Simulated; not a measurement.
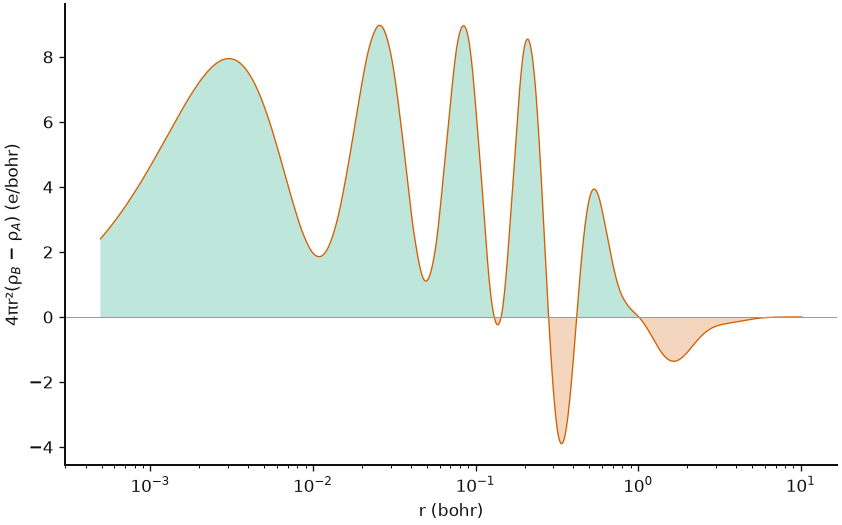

Two nuclei with the same 101 electrons, [Rn] 5f14 7s1 (high spin), were computed: No⁺; Rf³⁺. Computed with the in-house radial solver: scalar-relativistic Kohn-Sham, LB94 model potential, spin-polarised, spherical densities, finite nucleus.

The plot shows the radial density of run B less that of run A; on the logarithmic r axis, areas aren't charges.

### Assign A and B and describe the change of the density.

A is No⁺; B is Rf³⁺. B holds 2.3 electrons more than A where the difference is positive (most at r = 0.026 bohr) and 2.3 electrons fewer where it is negative (most at r = 0.34 bohr), with no net change. The larger nuclear charge draws every shell in.

Run times: of two timed runs behind this, the shorter needed 11 s of wall time and the longer 18 s, on one thread (processor not recorded).
